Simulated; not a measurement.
# interstitial Ti in Si: molecular dynamics, part 2 of 3

The plan is to see whether the interstitial stays in its void or moves on. The start is relaxed first. Runs: 180 steps of 2 fs under a Langevin thermostat at 1200 K; 250 steps of 2 fs at constant energy, with velocities drawn for 1680 K. The host cell (diamond) has 16 atoms; the extra atom is the last.

DFT PBE+D3(BJ), plane waves, PAW, scalar-relativistic, no spin polarisation. Earlier steps stand in the parts before.

## Step 4: More of the same log: dynamics from the start

Output, continued, shortened:

```text
md step    36: t =    72.00 fs  T =  1021.4 K  F+E_penalty+E_count = -12674.16555593 eV  E_kin = 2.244367 eV  (6 SCF iters, 3 dispersion substeps)
[...]
md step    56: t =   112.00 fs  T =  1012.8 K  F+E_penalty+E_count = -12673.83747604 eV  E_kin = 2.225445 eV  (6 SCF iters, 3 dispersion substeps)
[...]
  atom   3  Si    -1.82985241    -0.86559868    -1.10876032
  atom   4  Si     3.37192436     1.03920676     3.80326798
  atom   5  Si     1.01295380     1.31362947    -1.01964003
  atom   6  Si     1.33098823     0.34943694     0.82599415
  atom   7  Si    -2.12432770     1.95665991    -1.94755151
  atom   8  Si    -2.07993223    -2.13887688     1.48528618
[...]
--- MD trajectory: 180 steps, t = 0.0 → 360.0 fs ---
  final state: T = 1276.9 K   F+E_penalty+E_count = -12672.70568727 eV   E_kin = 2.805924 eV
```

Wall time 18 min (1 thread of Arm Neoverse V1, shared host); peak memory 0.69 GiB.

## Step 5: What the atoms did

The trajectory, every 13 steps (energies from step 0); msd is the mean square displacement from the start, the centre of mass held:

```
time (fs)  T (K)  potential energy change (meV/atom)  msd Si (Å²)  msd Ti (Å²)
      0.0   1129                                 0.0        0.000        0.000
     26.0    793                                88.0        0.029        0.020
     52.0    891                               100.1        0.052        0.017
     78.0   1041                               107.5        0.080        0.044
    104.0   1182                               138.3        0.118        0.105
    130.0    814                               148.2        0.154        0.060
    156.0    973                               130.7        0.128        0.079
    182.0    969                               172.7        0.122        0.060
    208.0   1273                               111.1        0.111        0.007
    234.0   1078                               168.6        0.127        0.060
    260.0   1051                               147.1        0.119        0.038
    286.0    959                               119.8        0.115        0.036
    312.0    873                               130.1        0.124        0.049
    338.0    750                               168.5        0.110        0.051
    360.0   1277                               197.6        0.118        0.062
```

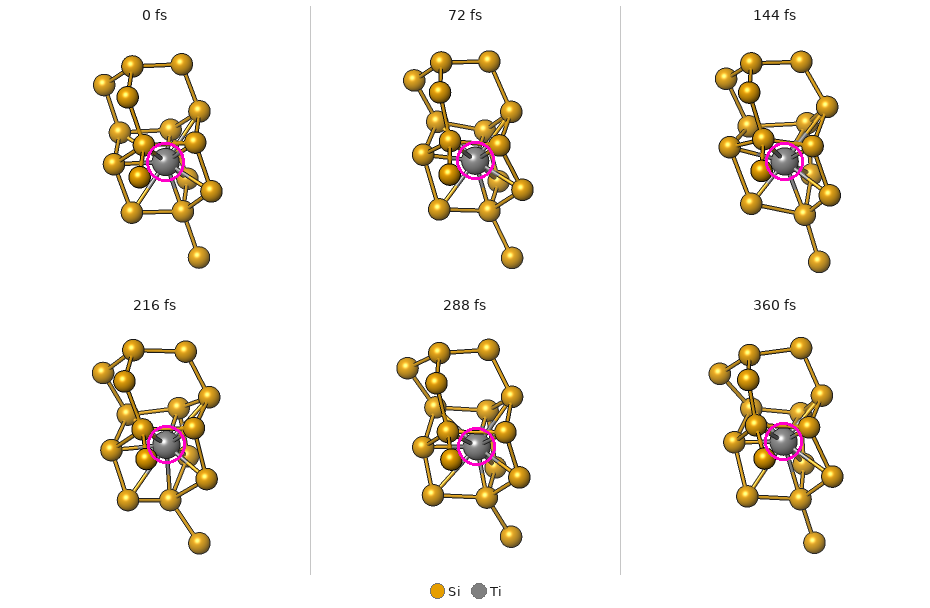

The system at six times, viewed slightly off an axis. Each atom of the cell is drawn once, at one copy chosen for all pictures, so bonds across the cell's faces may be missing. Atoms are followed across the cell's faces. Sticks are the contacts of the first frame, kept unless stretched by 40 %.

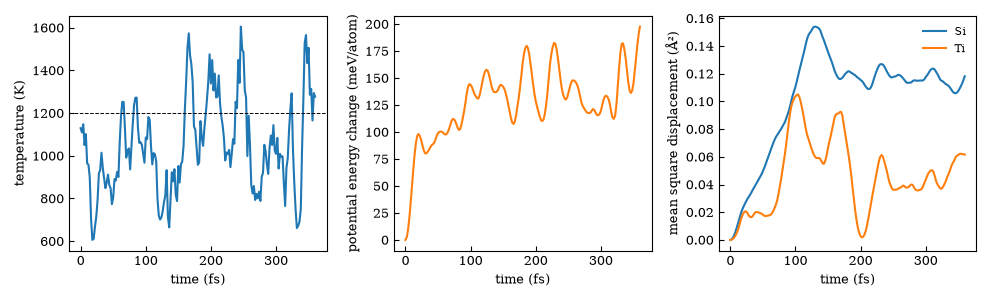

Traces against time; each panel has its own scale. The dashed line is the set temperature.

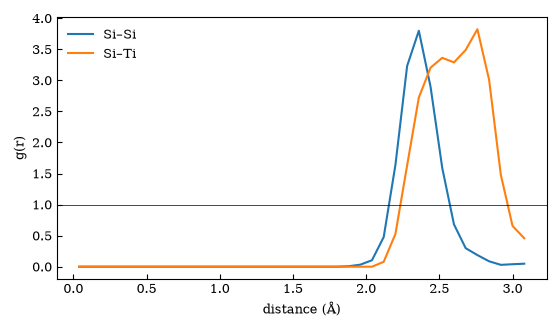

Pair distribution functions over the second half of the run, in bins of 0.08 Å, lightly smoothed, out to 3.1 Å.

First peaks of g(r) that rise above 1 (not always the tallest), and, where a minimum follows, the mean number of second-named atoms round a first-named one up to the next minimum:

```
 pair  peak (Å)  height  minimum (Å)  neighbours
Si–Si      2.36     3.8            -           -
Si–Ti      2.52     3.4            -           -
```

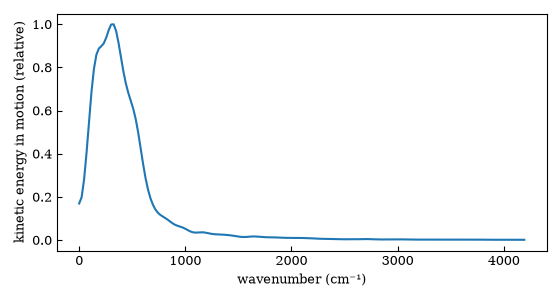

Power spectrum of the mass-weighted velocities; a run of 360 fs resolves no finer than about 190 cm⁻¹.

Maxima of the velocity power spectrum (cm⁻¹, relative height; resolution about 190 cm⁻¹): 320 (100).

## Step 6: Frames from the trajectory

Extended XYZ, with forces in eV/Å:

```xyz
17
Lattice="0.000 5.430 5.430 5.430 0.000 5.430 5.430 5.430 0.000" Properties=species:S:1:pos:R:3:forces:R:3 pbc="T T T" time_fs=60.0 T=1063 dE=1.6640
Si   -0.178   -0.193   -0.142    0.146    1.672   -0.161
Si    1.367    1.081    1.328    0.043    0.835   -0.935
Si    2.567    2.954   -0.082    0.945   -0.755    0.943
Si    4.193    3.994    1.351   -0.949   -1.076   -0.107
Si    3.003    0.125    2.660   -1.827   -0.541    0.372
Si    4.013    1.583    4.026    2.300   -0.743   -0.492
Si    5.635    2.639    2.470    0.168    0.286    0.425
Si    6.814    4.275    3.904   -0.413    0.168   -0.178
Si    0.096    2.647    2.517   -0.728    0.036    0.895
Si    1.298    3.939    4.163    0.083   -0.743   -1.075
Si    2.783    5.116    2.716    0.464    0.520    0.167
Si    4.082    6.777    4.100   -0.098    0.901   -0.955
Si    2.858    2.825    5.426   -0.035    1.789    0.002
Si    4.181    4.241    6.705    1.183   -1.060    0.221
Si    5.508    5.652    5.465    0.995   -0.662   -0.723
Si    7.287    6.706    6.603   -1.624   -1.250    1.446
Ti    6.890    6.648    9.454   -0.653    0.621    0.155
17
Lattice="0.000 5.430 5.430 5.430 0.000 5.430 5.430 5.430 0.000" Properties=species:S:1:pos:R:3:forces:R:3 pbc="T T T" time_fs=120.0 T=720 dE=2.5801
Si   -0.239   -0.251   -0.096    1.057   -0.003    0.017
Si    1.321    1.199    1.332   -0.832   -0.939   -0.971
Si    2.561    2.656   -0.084    1.407   -0.653    2.027
Si    3.936    3.826    1.368    0.450    0.762    0.596
Si    2.835    0.145    2.708    0.716   -0.981   -0.640
Si    4.310    1.465    3.866    0.362    0.413   -0.087
Si    6.003    3.008    2.057    0.148   -1.016    0.695
Si    7.061    4.064    4.026   -1.824    1.378   -1.948
Si   -0.073    2.569    2.509    1.748    0.371    1.331
Si    1.503    3.856    4.066   -0.516    0.106   -0.138
Si    3.392    5.273    3.219   -1.013   -1.162   -1.474
Si    4.393    7.041    4.333   -0.653    0.271   -0.070
Si    3.032    2.630    5.441   -0.108    0.894   -0.425
Si    4.337    4.162    6.791   -1.968    0.714   -0.436
Si    5.606    5.386    5.320    0.840   -0.479    0.113
Si    7.268    6.464    6.592   -0.177    0.169    1.397
Ti    6.796    6.553    9.294    0.365    0.156    0.013
17
Lattice="0.000 5.430 5.430 5.430 0.000 5.430 5.430 5.430 0.000" Properties=species:S:1:pos:R:3:forces:R:3 pbc="T T T" time_fs=180.0 T=958 dE=2.7909
Si    0.007   -0.512   -0.448   -2.271    1.825    1.991
Si    1.242    1.184    1.253   -0.528   -0.049   -0.128
Si    2.708    2.581    0.016    0.698    0.412   -0.329
Si    4.141    3.961    1.282   -0.111    0.111   -0.091
Si    2.819    0.102    2.594    1.406   -0.070   -0.731
Si    4.245    1.651    3.866   -0.160   -1.598   -0.220
Si    5.748    2.529    2.213   -0.897    1.582    0.799
Si    7.003    4.016    3.752   -0.485   -0.765    1.002
Si    0.159    2.870    2.698   -1.009   -2.771   -1.611
Si    1.544    3.947    3.884    3.986   -0.672    0.748
Si    3.309    5.393    2.929    1.142   -0.680   -0.391
Si    4.705    6.951    4.386   -1.496   -0.125   -0.337
Si    2.825    2.554    5.463    0.872    1.707   -1.198
Si    4.294    3.987    6.642   -1.061    1.328    0.344
Si    5.899    5.281    5.493   -0.396   -0.931   -0.986
Si    7.264    6.560    6.815    0.306   -1.517   -0.158
Ti    6.881    6.477    9.315    0.004    2.212    1.294
17
Lattice="0.000 5.430 5.430 5.430 0.000 5.430 5.430 5.430 0.000" Properties=species:S:1:pos:R:3:forces:R:3 pbc="T T T" time_fs=240.0 T=1223 dE=2.3881
Si   -0.335   -0.210   -0.505    1.971    0.853   -0.694
Si    1.415    1.240    1.085   -0.300   -0.271    0.135
Si    2.805    2.915   -0.097   -0.385   -0.904   -0.293
Si    4.333    3.923    1.111    0.674    0.065    1.367
Si    2.859   -0.226    2.266   -1.701   -0.057    0.039
Si    3.784    1.257    3.673    1.661    0.954    0.480
Si    5.582    2.401    2.310   -0.701   -1.100   -0.758
Si    6.862    3.749    3.597    0.889    2.595   -0.302
Si    0.265    2.611    2.676   -0.868   -0.524   -0.744
Si    1.632    4.121    3.691    0.080   -0.091    1.648
Si    3.416    5.310    2.705   -0.891    0.359   -0.133
Si    4.400    6.754    4.301    0.297    0.678   -0.505
Si    2.884    2.714    5.275   -0.287    0.639   -0.812
Si    4.377    3.950    6.596    0.722   -1.121   -0.082
Si    5.788    5.042    5.133    0.350    1.280    0.875
Si    7.406    6.452    6.485   -1.274   -0.455    0.622
Ti    7.060    6.812    9.420   -0.236   -2.899   -0.843
17
Lattice="0.000 5.430 5.430 5.430 0.000 5.430 5.430 5.430 0.000" Properties=species:S:1:pos:R:3:forces:R:3 pbc="T T T" time_fs=300.0 T=1009 dE=2.0311
Si   -0.046    0.133   -0.141   -0.763   -0.586   -0.786
Si    1.428    1.340    1.128    0.961   -1.283    1.105
Si    2.781    2.757   -0.021   -0.865    0.360   -1.592
Si    4.460    3.796    1.024    0.662    0.599    1.258
Si    2.881   -0.224    2.439   -1.203    0.642   -0.095
Si    4.157    1.414    3.571    0.429   -1.563    0.284
Si    5.786    2.118    2.124   -1.494    2.456   -1.514
Si    6.717    3.909    3.695    0.590    0.080    0.625
Si    0.071    2.705    2.366   -1.067   -0.077    0.207
Si    1.272    3.946    3.855    0.751    0.883   -0.125
Si    3.342    5.346    2.570    0.847   -1.634    0.040
Si    4.329    6.980    4.143    0.490   -0.502   -0.946
Si    2.865    2.661    4.985   -0.842   -0.381    0.082
Si    4.092    3.983    6.321    0.979    0.356    1.303
Si    5.637    5.415    5.365    0.239   -0.264   -1.140
Si    7.472    6.390    6.444   -0.247    0.004   -1.006
Ti    7.063    6.501    9.122    0.534    0.910    2.299
17
Lattice="0.000 5.430 5.430 5.430 0.000 5.430 5.430 5.430 0.000" Properties=species:S:1:pos:R:3:forces:R:3 pbc="T T T" time_fs=360.0 T=1277 dE=3.3597
Si   -0.017   -0.109   -0.148    0.338    1.652   -0.475
Si    1.568    1.131    1.182   -0.366    0.469   -1.127
Si    2.808    2.840   -0.321   -1.830   -0.866   -1.109
Si    4.154    3.775    0.883    3.372    1.039    3.803
Si    3.029   -0.095    2.480    1.013    1.314   -1.020
Si    4.160    1.422    3.737    1.331    0.349    0.826
Si    5.866    2.353    2.141   -2.124    1.957   -1.948
Si    6.965    4.226    3.524   -2.080   -2.139    1.485
Si    0.210    2.540    2.402   -0.630    1.238    0.591
Si    1.444    4.178    3.860   -0.576   -1.855   -0.557
Si    3.265    5.048    2.738    1.132   -0.064    0.532
Si    4.389    6.764    4.004    0.835   -0.383    0.067
Si    2.674    2.635    5.180    0.459   -0.167   -0.200
Si    4.061    3.894    6.540    2.478   -0.536   -0.595
Si    5.872    5.253    5.335   -1.755   -0.249   -0.362
Si    7.624    6.162    6.524   -1.064    1.588   -0.634
Ti    7.123    6.894    9.177   -0.534   -3.348    0.721
```

Reading of run 1. Against a set 1200 K the second half averages 1105 K with a spread of 222 K (in equilibrium 17 atoms would scatter by about 238 K, over a far longer run). The farthest move is 0.80 Å against a mean nearest distance of 2.3 Å: a large displacement, and the run is too short to tell whether atoms leave their places. The interstitial Ti17 strays up to 0.36 Å from where this run began and ends 0.27 Å from it (the host's drift taken out), so it has kept its site.

## Step 7: Run 2

250 steps of 2 fs at constant energy, with velocities drawn for 1680 K, starting from the last frame of an earlier run, with new velocities.

input.yaml reads:

```yaml
accuracy: low
crystal:
  lattice:
    - [0.0, 5.43, 5.43]
    - [5.43, 0.0, 5.43]
    - [5.43, 5.43, 0.0]
  atoms:
    - { symbol: Si, position: [-0.02208894, -0.00511794, 0.00199195] }
    - { symbol: Si, position: [0.06864312, 0.14905198, 0.13970591] }
    - { symbol: Si, position: [-0.02657653, -0.03247567, 0.54963262] }
    - { symbol: Si, position: [0.04631458, 0.11625526, 0.64884011] }
    - { symbol: Si, position: [-0.05918627, 0.51598575, 0.041778] }
    - { symbol: Si, position: [0.09201118, 0.59628385, 0.16986676] }
    - { symbol: Si, position: [-0.12633973, 0.52069719, 0.55967708] }
    - { symbol: Si, position: [0.07223632, 0.57669965, 0.70594056] }
    - { symbol: Si, position: [0.43574003, 0.00663939, 0.03205023] }
    - { symbol: Si, position: [0.60720232, 0.10371994, 0.16215616] }
    - { symbol: Si, position: [0.41629714, 0.08792417, 0.51340678] }
    - { symbol: Si, position: [0.58727282, 0.15003096, 0.65833115] }
    - { symbol: Si, position: [0.47343184, 0.48051297, 0.01192937] }
    - { symbol: Si, position: [0.58684188, 0.61752724, 0.1303607] }
    - { symbol: Si, position: [0.43421088, 0.54819743, 0.53323808] }
    - { symbol: Si, position: [0.46614516, 0.73537885, 0.66860707] }
    - { symbol: Ti, position: [0.82390344, 0.86607058, 0.44566146] }
basis:
  ecutwfc: 420.0
kpoints:
  mp_grid: { grid: [2, 2, 2] }
hamiltonian:
  xc: pbe
  dispersion: d3bj
  pseudopotentials: { kind: paw, paw: { folder: soft_1 } }
scf:
  occupations: { method: fermi_dirac, width: 0.02 }
  lower_state_search: "off"
md:
  timestep: 2
  n_steps: 250
  ensemble: nve
  temperature: 1680.0
  initial_velocities: maxwell_boltzmann
  seed: 942547
```

Started as:

```bash
$ dft run input.yaml --threads 1 --pin off --max-ram 3072MiB --backend cpu --events-out ev --progress --plain --runs-dir out
```

Output, shortened:

```text
Warning: md: disabling space-group detection — thermal motion breaks the input geometry's symmetry, so no spatial operation reduces the k-mesh or symmetrises the density; time reversal is kept, so that k and −k are solved as one point where they differ and the mesh holds both, and exact [...]
Warning: RAYON_NUM_THREADS=1 ignored (pool sized by the plan → 1); use --threads N
[...]
[... 4 set-up lines as earlier in the session ...]
[...]
md step    10: t =    20.00 fs  T =  2035.1 K  F+E_penalty+E_count = -12673.44439004 eV  E_kin = 4.208867 eV  conserved = -12669.23552349 eV  (8 SCF iters, 3 dispersion substeps)
[...]
md step    15: t =    30.00 fs  T =  1772.3 K  F+E_penalty+E_count = -12672.89996009 eV  E_kin = 3.665405 eV  conserved = -12669.23455559 eV  (6 SCF iters, 3 dispersion substeps)
[...]
md step    20: t =    40.00 fs  T =  1536.4 K  F+E_penalty+E_count = -12672.41228539 eV  E_kin = 3.177520 eV  conserved = -12669.23476562 eV  (7 SCF iters, 3 dispersion substeps)
md step    21: t =    42.00 fs  T =  1482.8 K  F+E_penalty+E_count = -12672.30065505 eV  E_kin = 3.066703 eV  conserved = -12669.23395184 eV  (5 SCF iters, 3 dispersion substeps)
```

## Step 8: More of the same log: dynamics from the last frame of the run before

Output, continued, shortened:

```text
md step    22: t =    44.00 fs  T =  1436.7 K  F+E_penalty+E_count = -12672.20466706 eV  E_kin = 2.971358 eV  conserved = -12669.23330903 eV  (5 SCF iters, 3 dispersion substeps)
[...]
md step    34: t =    68.00 fs  T =  1288.2 K  F+E_penalty+E_count = -12671.89781064 eV  E_kin = 2.664271 eV  conserved = -12669.23353938 eV  (6 SCF iters, 3 dispersion substeps)
[...]
md step    46: t =    92.00 fs  T =   782.3 K  F+E_penalty+E_count = -12670.84926770 eV  E_kin = 1.617822 eV  conserved = -12669.23144552 eV  (4 SCF iters, 3 dispersion substeps)
[...]
WARN: dispersion: an atom stands within reach of a switch of its C6 between two reference coordination numbers of its element: through that C6 alone, e_disp changes by 0.025 eV or more while the distances to its neighbours run over a stretch of 0.05 Å that contains this geometry (sites [...]
  atom   1  Si    -0.09398277     0.52247835    -0.26699454
  atom   2  Si     0.37018260     0.56209327    -0.16200344
  atom   3  Si    -0.57131510    -1.19631992     0.44010508
  atom   4  Si     0.56151242     1.43309172    -0.29674802
  atom   5  Si     1.48873095    -0.26239997     0.21316275
  atom   6  Si    -0.97277742     0.60861581    -0.64567619
  atom   7  Si    -0.11252281     0.11061434    -0.45428687
  atom   8  Si    -0.68448549    -0.45611392    -0.82520894
[...]
--- MD trajectory: 250 steps, t = 0.0 → 500.0 fs ---
  final state: T = 988.9 K   F+E_penalty+E_count = -12671.28083707 eV   E_kin = 2.045136 eV
  conserved energy: peak-to-peak 9.703e-3 eV (5.708e-4 eV/atom) over 500.0 fs
```

Run time: 23 min. Hardware: 1 thread of Arm Neoverse V1, shared host; peak memory 0.71 GiB.

(Continued in part 3 of 3.)
